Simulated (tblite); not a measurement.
**Geometry relaxation of C₅H₁₁N₃Si**

C₅H₁₁N₃Si, computed with GFN2-xTB geometry optimisation, gas phase (tblite 0.8.0).

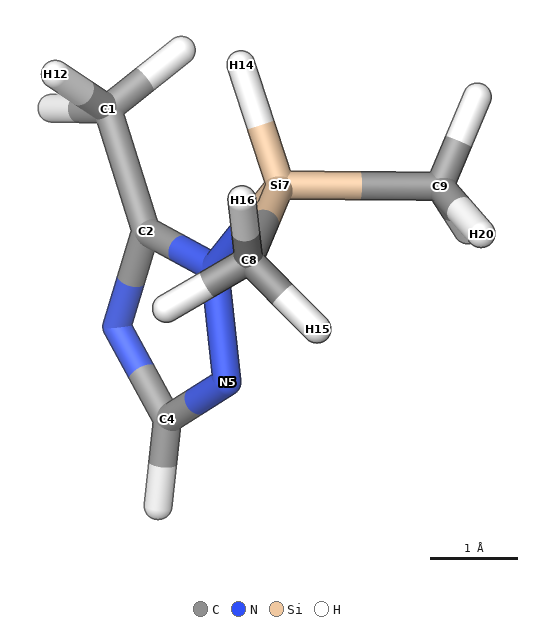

The starting structure (stick view, seen at a tilt; atoms are numbered from 1 in the order of the input). Bond lengths as drawn: C–C 1.50 Å, C–H 1.07 to 1.13 Å, C–N 1.34 to 1.36 Å, C–Si 1.86 to 1.89 Å, H–Si 1.47 Å, N–N 1.33 Å and N–Si 1.77 Å.

**Input file**
```
{"job": {"kind": "relax", "xc": "GFN2-xTB", "basis": "xTB"}, "charge": 0, "multiplicity": 1}
C      2.173800    -1.436600     0.551100
C      1.776600    -0.130500    -0.072800
N      2.609600     0.795100    -0.625300
C      1.886500     1.832700    -1.077100
N      0.594000     1.567700    -0.785800
N      0.523400     0.382700    -0.187100
Si    -1.007700    -0.333800     0.350300
C     -1.941100     1.000100     1.311000
C     -2.021800    -0.774300    -1.150700
H      3.266800    -1.550700     0.486200
H      1.737200    -2.312600     0.022300
H      1.907000    -1.462300     1.631400
H      2.298200     2.696900    -1.546600
H     -0.824600    -1.544100     1.158700
H     -2.507100     1.623200     0.557700
H     -2.578900     0.585600     2.115400
H     -1.123900     1.667800     1.696900
H     -1.514200    -0.610500    -2.101300
H     -2.328700    -1.854000    -1.163500
H     -2.930100    -0.131800    -1.174000
```

The first line tells a small driver script what to run in tblite; the rest is the geometry in Å.

Machine: 1 CPU thread, shared host.

Command:
```bash
OMP_NUM_THREADS=1 python <driver script> task.json out
```

**What the program printed**
```
step      E/eV     max force
  0    -729.54760    3.806
  1    -729.88401    1.503
  2    -729.99135    1.044
  3    -730.06626    0.695
  4    -730.10625    0.461
  5    -730.12889    0.333
  6    -730.14640    0.319
  7    -730.15892    0.290
  8    -730.16673    0.263
  9    -730.17142    0.151
 10    -730.17494    0.139
 11    -730.17827    0.141
 12    -730.18135    0.173
 13    -730.18375    0.111
 14    -730.18538    0.075
 15    -730.18659    0.088
 16    -730.18760    0.111
 17    -730.18838    0.083
 18    -730.18892    0.050
 19    -730.18938    0.050
 20    -730.18993    0.066
 21    -730.19059    0.076
 22    -730.19127    0.064
 23    -730.19186    0.070
 24    -730.19241    0.064
 25    -730.19300    0.080
 26    -730.19359    0.075
 27    -730.19406    0.057
 28    -730.19442    0.056
 29    -730.19480    0.049
 30    -730.19523    0.070
 31    -730.19562    0.062
 32    -730.19590    0.040
 33    -730.19614    0.043
 34    -730.19643    0.045
 35    -730.19678    0.062
 36    -730.19718    0.060
 37    -730.19763    0.056
 38    -730.19820    0.063
 39    -730.19889    0.075
 40    -730.19957    0.065
 41    -730.20016    0.053
 42    -730.20070    0.062
 43    -730.20132    0.066
 44    -730.20197    0.066
 45    -730.20244    0.043
 46    -730.20268    0.036
 47    -730.20286    0.032
 48    -730.20313    0.059
 49    -730.20360    0.086
 50    -730.20440    0.082
 51    -730.20540    0.063
 52    -730.20589    0.054
 53    -730.20632    0.067
 54    -730.20696    0.062
 55    -730.20743    0.055
 56    -730.20818    0.052
 57    -730.20854    0.062
 58    -730.20924    0.065
 59    -730.20981    0.051
 60    -730.21073    0.070
 61    -730.21192    0.076
 62    -730.21325    0.075
 63    -730.21412    0.075
 64    -730.21421    0.135
 65    -730.21500    0.066
 66    -730.21544    0.060
 67    -730.21718    0.061
 68    -730.21773    0.060
 69    -730.21811    0.048
 70    -730.21842    0.032
 71    -730.21863    0.038
 72    -730.21886    0.032
 73    -730.21904    0.035
 74    -730.21920    0.028
 75    -730.21934    0.035
 76    -730.21952    0.035
 77    -730.21974    0.038
 78    -730.22003    0.033
 79    -730.22027    0.025
 80    -730.22041    0.021
 81    -730.22045    0.031
 82    -730.22052    0.022
 83    -730.22059    0.014
 84    -730.22066    0.013
 85    -730.22070    0.015
 86    -730.22074    0.017
 87    -730.22078    0.015
 88    -730.22086    0.020
 89    -730.22095    0.021
 90    -730.22107    0.029
 91    -730.22119    0.032
 92    -730.22133    0.031
 93    -730.22153    0.031
 94    -730.22185    0.041
 95    -730.22229    0.053
 96    -730.22233    0.111
 97    -730.22300    0.041
 98    -730.22322    0.030
 99    -730.22356    0.039
100    -730.22374    0.034
101    -730.22426    0.047
102    -730.22461    0.052
103    -730.22475    0.079
104    -730.22523    0.051
105    -730.22568    0.051
106    -730.22655    0.086
107    -730.22703    0.067
108    -730.22770    0.041
109    -730.22849    0.071
110    -730.22892    0.107
111    -730.22984    0.101
112    -730.23102    0.085
113    -730.23286    0.086
114    -730.23364    0.104
115    -730.23506    0.103
116    -730.23660    0.087
117    -730.23798    0.099
118    -730.23854    0.103
119    -730.23905    0.088
120    -730.23963    0.054
121    -730.24016    0.048
122    -730.24100    0.054
123    -730.24174    0.071
124    -730.24270    0.073
125    -730.24345    0.060
126    -730.24393    0.101
127    -730.24450    0.055
128    -730.24505    0.052
129    -730.24563    0.039
130    -730.24596    0.036
131    -730.24623    0.036
132    -730.24639    0.037
133    -730.24661    0.034
134    -730.24693    0.044
135    -730.24731    0.065
136    -730.24769    0.074
137    -730.24806    0.063
138    -730.24838    0.042
139    -730.24864    0.035
140    -730.24889    0.027
141    -730.24910    0.032
142    -730.24928    0.031
143    -730.24942    0.028
144    -730.24956    0.023
145    -730.24971    0.025
146    -730.24987    0.024
147    -730.25001    0.024
148    -730.25010    0.014
149    -730.25015    0.015
150    -730.25019    0.011
151    -730.25023    0.012
152    -730.25028    0.014
153    -730.25034    0.014
154    -730.25041    0.019
155    -730.25048    0.018
156    -730.25055    0.015
157    -730.25060    0.016
158    -730.25064    0.016
159    -730.25070    0.017
160    -730.25076    0.014
161    -730.25082    0.014
162    -730.25087    0.016
163    -730.25092    0.017
164    -730.25098    0.014
165    -730.25105    0.015
166    -730.25112    0.013
167    -730.25117    0.013
168    -730.25120    0.012
169    -730.25122    0.010
170    -730.25124    0.008
```

**Trajectory as extended XYZ (Å, eV, eV/Å), 5 of the 171 frames kept, from step=0 to step=170**
```
20
Properties=species:S:1:pos:R:3:forces:R:3 step=0 energy=-729.54760
C     2.1738   -1.4366    0.5511    0.1940   0.0730  -0.0180
C     1.7766   -0.1305   -0.0728    1.0790   1.8220  -1.0230
N     2.6096    0.7951   -0.6253    0.9260  -1.6660   0.6140
C     1.8865    1.8327   -1.0771   -2.1370  -2.6320   1.7300
N     0.5940    1.5677   -0.7858   -0.0880   1.7550  -0.9570
N     0.5234    0.3827   -0.1871    0.7590  -0.6630   0.3010
Si   -1.0077   -0.3338    0.3503   -0.2730   0.0550   0.2490
C    -1.9411    1.0001    1.3110    0.5680   0.9570  -0.3720
C    -2.0218   -0.7743   -1.1507   -1.0780  -0.6660  -0.9910
H     3.2668   -1.5507    0.4862   -0.3840   0.2270  -0.0350
H     1.7372   -2.3126    0.0223    0.0280   0.7230   0.3930
H     1.9070   -1.4623    1.6314   -0.0230   0.0110  -0.8020
H     2.2982    2.6969   -1.5466   -0.2250  -0.0580   0.0340
H    -0.8246   -1.5441    1.1587    0.3970   0.0740   0.0190
H    -2.5071    1.6232    0.5577    0.3140  -0.6680   1.1580
H    -2.5789    0.5856    2.1154    0.4230   0.6550  -0.6320
H    -1.1239    1.6678    1.6969   -1.1430  -0.4240   0.1530
H    -1.5142   -0.6105   -2.1013    0.0540   0.0500   0.1330
H    -2.3287   -1.8540   -1.1635    0.0950   1.0760   0.0920
H    -2.9301   -0.1318   -1.1740    0.5140  -0.6990  -0.0460
20
Properties=species:S:1:pos:R:3:forces:R:3 step=42 energy=-730.20070
C     2.2049   -1.4219    0.5301    0.0010  -0.0060   0.0040
C     1.7996   -0.1355   -0.0769   -0.0140   0.0080  -0.0090
N     2.6086    0.7385   -0.6288   -0.0190   0.0250  -0.0050
C     1.7809    1.7265   -1.0346   -0.0270  -0.0090  -0.0110
N     0.5240    1.5044   -0.7635   -0.0220   0.0030  -0.0010
N     0.5190    0.3020   -0.1408   -0.0160   0.0020  -0.0190
Si   -1.0699   -0.3106    0.3488    0.0080   0.0040   0.0380
C    -1.8849    1.0867    1.3387    0.0070  -0.0110  -0.0170
C    -2.0082   -0.8061   -1.2306    0.0400   0.0230   0.0410
H     3.2817   -1.5250    0.4421    0.0190  -0.0080  -0.0020
H     1.7170   -2.2510    0.0221   -0.0010  -0.0160  -0.0250
H     1.9227   -1.4519    1.5803    0.0040   0.0130   0.0290
H     2.1150    2.6120   -1.5374    0.0390  -0.0370   0.0250
H    -0.7673   -1.4734    1.1975    0.0270   0.0070  -0.0120
H    -2.3703    1.8016    0.6805    0.0000  -0.0040   0.0030
H    -2.6320    0.6984    2.0247   -0.0090   0.0200  -0.0320
H    -1.1484    1.6342    1.9207   -0.0150  -0.0240   0.0080
H    -1.4078   -0.6002   -2.1125   -0.0310   0.0040  -0.0100
H    -2.2517   -1.8651   -1.2357   -0.0080   0.0350   0.0010
H    -2.9380   -0.2529   -1.3276    0.0190  -0.0300  -0.0040
20
Properties=species:S:1:pos:R:3:forces:R:3 step=85 energy=-730.22070
C     2.2246   -1.4193    0.5073    0.0020   0.0020   0.0040
C     1.7992   -0.1380   -0.0981    0.0010   0.0030   0.0010
N     2.5943    0.7203   -0.6930    0.0010   0.0020  -0.0030
C     1.7618    1.7106   -1.0799    0.0010   0.0020   0.0040
N     0.5143    1.5072   -0.7557   -0.0030   0.0010  -0.0070
N     0.5220    0.3134   -0.1160   -0.0010   0.0010  -0.0100
Si   -1.0560   -0.3055    0.3958    0.0050   0.0000   0.0020
C    -1.9098    1.1005    1.3328    0.0050   0.0010  -0.0010
C    -1.9954   -0.8163   -1.1756   -0.0010  -0.0020  -0.0010
H     3.2967   -1.5268    0.3729    0.0040  -0.0040  -0.0070
H     1.7139   -2.2536    0.0297   -0.0040   0.0030   0.0070
H     1.9932   -1.4323    1.5707   -0.0140  -0.0050   0.0040
H     2.0962    2.5819   -1.6056   -0.0030  -0.0010   0.0070
H    -0.7319   -1.4530    1.2544    0.0030  -0.0040   0.0100
H    -1.9315    2.0001    0.7239    0.0020   0.0070  -0.0020
H    -2.9324    0.8387    1.5854   -0.0030  -0.0040   0.0010
H    -1.3917    1.3414    2.2566    0.0070   0.0000  -0.0040
H    -1.4674   -0.4908   -2.0674   -0.0080   0.0070  -0.0040
H    -2.1185   -1.8934   -1.2388    0.0070  -0.0050  -0.0060
H    -2.9867   -0.3745   -1.2024   -0.0020  -0.0050   0.0030
20
Properties=species:S:1:pos:R:3:forces:R:3 step=128 energy=-730.24505
C     2.1932   -1.4401    0.5396   -0.0050  -0.0100   0.0190
C     1.7911   -0.1562   -0.0758    0.0220   0.0030  -0.0290
N     2.6169    0.7131   -0.6095    0.0110   0.0160  -0.0130
C     1.8053    1.7068   -1.0300   -0.0010  -0.0020  -0.0090
N     0.5411    1.4953   -0.7853    0.0120  -0.0260  -0.0070
N     0.5159    0.2907   -0.1668    0.0170  -0.0210  -0.0050
Si   -1.0670   -0.3014    0.3515   -0.0230   0.0280   0.0350
C    -1.8571    1.1533    1.2702   -0.0330   0.0350   0.0040
C    -2.0473   -0.8410   -1.1798    0.0300   0.0160   0.0080
H     3.2622   -1.5693    0.3978   -0.0030  -0.0090  -0.0010
H     1.6605   -2.2721    0.0851   -0.0120  -0.0010  -0.0420
H     1.9722   -1.4367    1.6050   -0.0030   0.0190   0.0340
H     2.1676    2.5866   -1.5204    0.0030   0.0180  -0.0080
H    -0.7560   -1.4370    1.2299   -0.0080  -0.0150   0.0200
H    -1.9224    2.0242    0.6212    0.0080  -0.0460   0.0230
H    -2.8586    0.9123    1.6130    0.0080   0.0040  -0.0010
H    -1.2669    1.4379    2.1379   -0.0230  -0.0060  -0.0170
H    -2.0155   -0.0790   -1.9538    0.0030   0.0100   0.0110
H    -1.6525   -1.7592   -1.6046    0.0150  -0.0100  -0.0220
H    -3.0877   -1.0174   -0.9283   -0.0190  -0.0030   0.0000
20
Properties=species:S:1:pos:R:3:forces:R:3 step=170 energy=-730.25124
C     2.1836   -1.4531    0.5339    0.0010  -0.0020   0.0010
C     1.7939   -0.1680   -0.0875   -0.0020   0.0010  -0.0020
N     2.6131    0.6747   -0.6718   -0.0040   0.0020  -0.0010
C     1.8027    1.6761   -1.0772   -0.0010   0.0010  -0.0020
N     0.5465    1.4935   -0.7751    0.0000   0.0040  -0.0010
N     0.5246    0.3027   -0.1310   -0.0010   0.0020  -0.0040
Si   -1.0609   -0.2823    0.3935    0.0020  -0.0020   0.0060
C    -1.8950    1.1627    1.2884   -0.0020  -0.0030  -0.0030
C    -1.9976   -0.8195   -1.1659    0.0040   0.0020   0.0040
H     3.2512   -1.5961    0.3968    0.0040  -0.0010   0.0000
H     1.6444   -2.2777    0.0715   -0.0020  -0.0030  -0.0030
H     1.9550   -1.4448    1.5981    0.0000   0.0020   0.0040
H     2.1586    2.5406   -1.5996    0.0050   0.0000   0.0020
H    -0.7577   -1.4113    1.2845   -0.0070  -0.0030  -0.0010
H    -1.9023    2.0457    0.6550   -0.0010  -0.0030   0.0040
H    -2.9214    0.9249    1.5496    0.0070   0.0030  -0.0010
H    -1.3702    1.4208    2.2041   -0.0040   0.0000  -0.0050
H    -2.0696    0.0056   -1.8699    0.0010  -0.0040   0.0000
H    -1.4983   -1.6409   -1.6729    0.0000   0.0050   0.0010
H    -3.0059   -1.1427   -0.9275    0.0000  -0.0010   0.0010
```

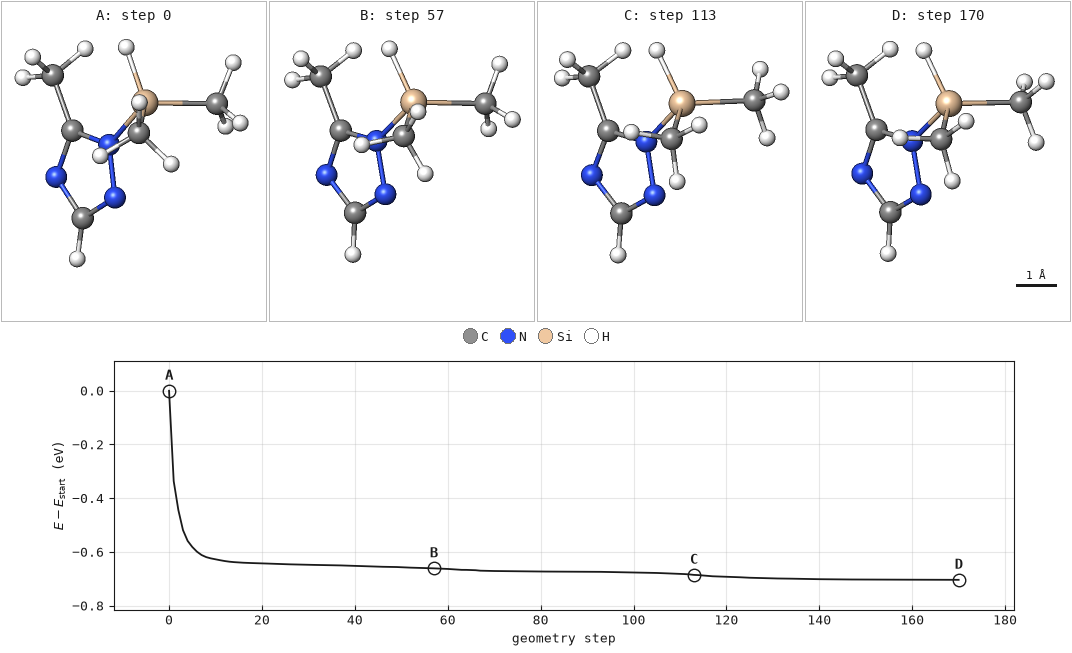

Frames of the relaxation (ball-and-stick view, seen at a tilt) above the curves, on which the letters mark them (steps are counted from 0).

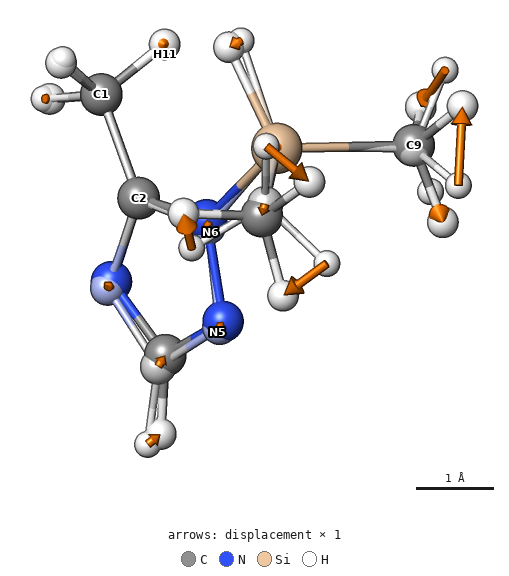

Start (faint) and end (solid) with the displacements as orange arrows, at true length (ball-and-stick view, seen at a tilt). The two geometries are laid on each other by the best rigid fit. After 170 geometry steps the energy has fallen by 0.704 eV. The largest force component goes from 2.6 to 0.007 eV/Å. H20 moves most after the best rigid fit: 1.05 Å. By element the largest moves are H 1.05 Å, C 0.18 Å, N 0.12 Å, Si 0.08 Å. Among the contacts that change: C2–N3 1.362 → 1.312 Å, C4–N5 1.351 → 1.305 Å, C8–H15 1.130 → 1.087 Å, C8–H17 1.124 → 1.087 Å. Among the angles that change: N6–Si7–H14 113.1° → 104.4°, Si7–C8–H17 103.6° → 111.5°, C2–N6–Si7 128.2° → 135.7°. (Atoms are counted from 1 in the order of the input.)

**Summary**

- outcome: converged
- total energy: −730.2512 eV
- wall time: 4.4 s
- peak memory: 0.18 GiB

Hardware used: one thread of Intel Xeon Platinum 8259CL. The machine was shared with other jobs.
